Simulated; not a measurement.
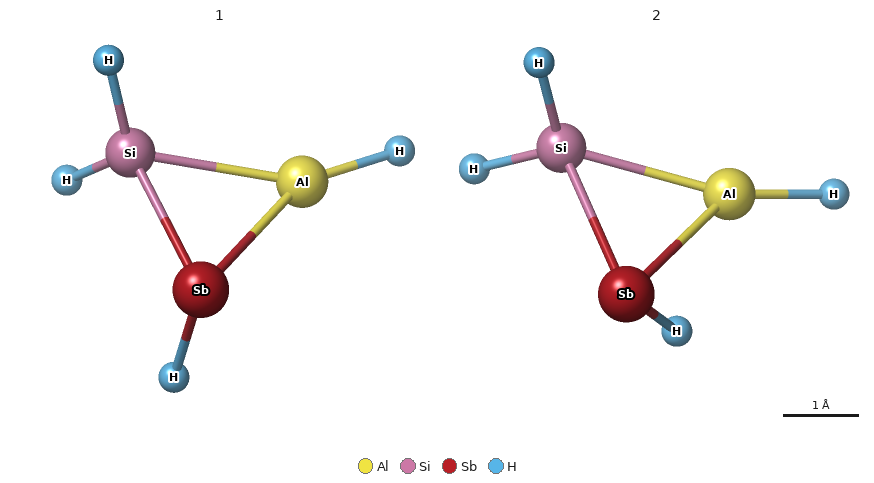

Two geometries of AlSiSbH4, drawn at one scale. One is the start of a relaxation, the other its converged end. The picture is a ball-and-stick view, seen at a tilt.

Level of theory: RKS PBE0-D4/def2-SVP. Settings: no spin polarisation; force threshold 0.02 eV/Å; at most 50 steps.

> Which of the two is the end point?

Structure 2 is the relaxed one. The run was meant to prepare an end point of a later path (hydrogen shift) calculation, from a guessed geometry; whether the relaxed structure still is that end point isn't judged here. The atom that moves furthest after the best rigid fit is an H atom (1.11 Å). Largest moves by element: H 1.11 Å, Al 0.22 Å, Sb 0.20 Å, Si 0.17 Å. Some distances before and after: Sb–Si 2.447 → 2.648 Å, H–Si 1.453 → 1.495 Å, H–Sb 1.769 → 1.810 Å, Al–Si 2.384 → 2.361 Å. Among the angles between lasting bonds that change: Al–Sb–H 91.3° → 49.8°, Al–Si–H 114.1° → 130.9°, Si–Sb–H 92.8° → 79.7°. After 11 accepted moves (12 points after the start) the energy has fallen by 48.5 kJ/mol. Largest force component: 2 eV/Å at the start, 0.011 eV/Å at the end. The line search rejected the trial step at point 8 of the run, counted from 0. The run took 20 s on 2 threads of Intel(R) Xeon(R) 6975P-C (Granite Rapids), with other jobs on the host, peak memory 0.19 GiB.
